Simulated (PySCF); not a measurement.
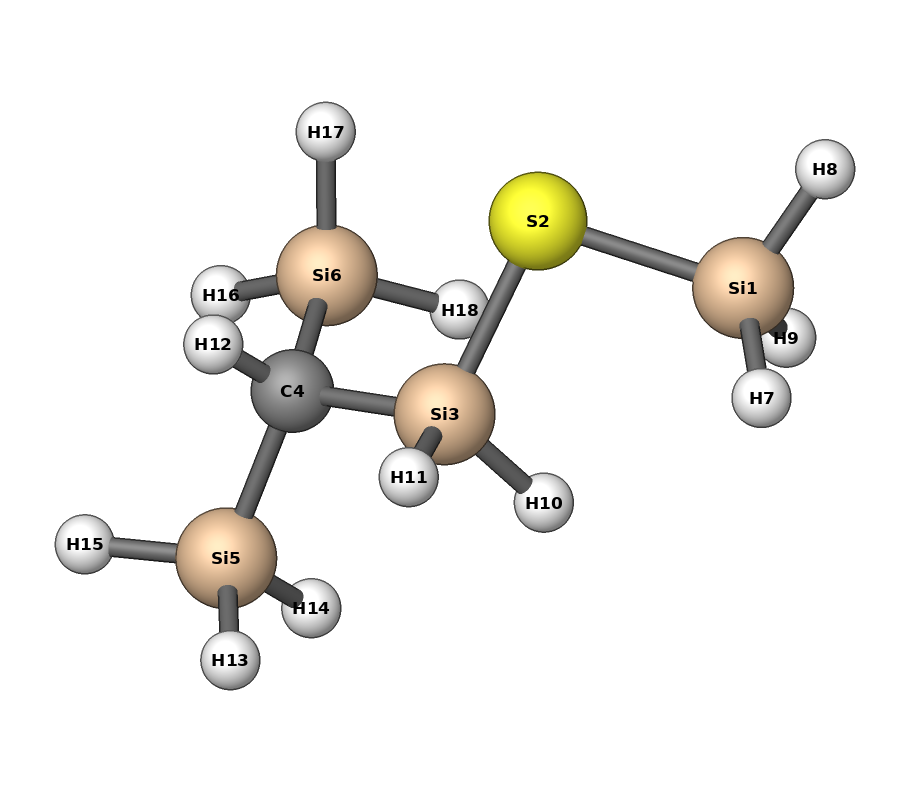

Every bond is drawn as one stick. The computed structure is the end point of a PBE0-D3(BJ)/def2-SVP optimisation. No frequency run is at hand to confirm it as a minimum. Level of theory: PBE0/pcSseg-1 in acetonitrile (IEF-PCM) (PySCF 2.14.0).

List the Mayer bond orders of Si1–S2, S2–Si3, Si3–C4, C4–Si5, C4–Si6 (bonds between heavy atoms, one of each equivalent set).

| bond | Mayer order | length (Å) |
| --- | --- | --- |
| Si1–S2 | 0.92 | 2.150 |
| S2–Si3 | 0.92 | 2.163 |
| Si3–C4 | 0.90 | 1.871 |
| C4–Si5 | 0.87 | 1.889 |
| C4–Si6 | 0.86 | 1.893 |

Run time: the PBE0/pcSseg-1 NMR shielding run behind this (18 atoms in its input) took 32 s (wall time) on one thread of Arm Neoverse V1, with a peak memory of 1.2 GiB. The host was shared with other jobs.
